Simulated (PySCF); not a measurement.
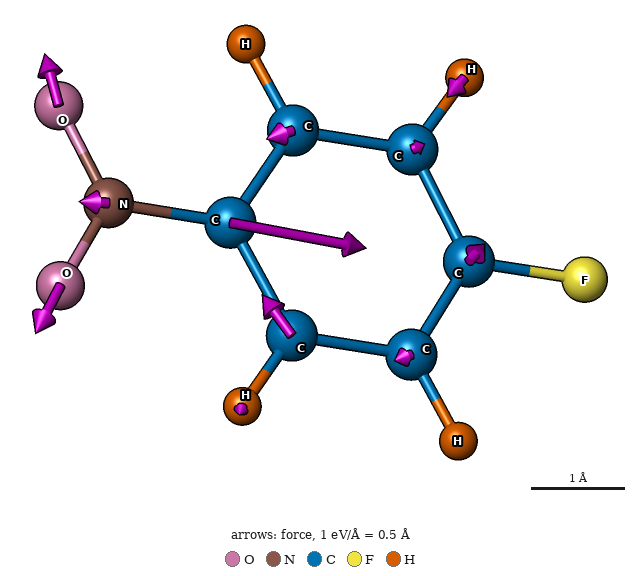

Starting geometry of C6H4FNO2 with the computed forces as purple arrows. A ball-and-stick model, seen at a tilt.

The start comes from GFN2-xTB. Its atoms were then displaced at random by about 0.01 Å.

The calculation used PBE0-D3(BJ)/def2-TZVP geometry optimisation, gas phase in PySCF 2.14.0, density-fitted response routines. 

> Is this structure relaxed? If not, where do the atoms go?

It isn't relaxed: the largest force vector, on a C atom, is 3.15 eV/Å. The final displacements follow the starting forces only in part (cosine between the two patterns 0.75). The energy falls by 11.1 kJ/mol in 13 geometry steps. The atom that moves furthest after the best rigid fit is a C atom (0.045 Å). Largest moves by element: C 0.045 Å, O 0.026 Å, H 0.025 Å, N 0.013 Å, F 0.011 Å. Some distances before and after: C–N 1.405 → 1.463 Å, C–C 1.406 → 1.385 Å, C–H 1.100 → 1.082 Å, N–O 1.201 → 1.212 Å. Among the angles between lasting bonds that change: C–C–C 118.9° → 122.1°, C–C–C 121.0° → 119.0°.

The PBE0-D3(BJ)/def2-TZVP geometry optimisation behind this (14 atoms in its input) needed 3.8 min (wall time) on 2 threads of AMD EPYC 9R45, with a peak memory of 2.5 GiB. The host was shared with other jobs, which can slow a run.
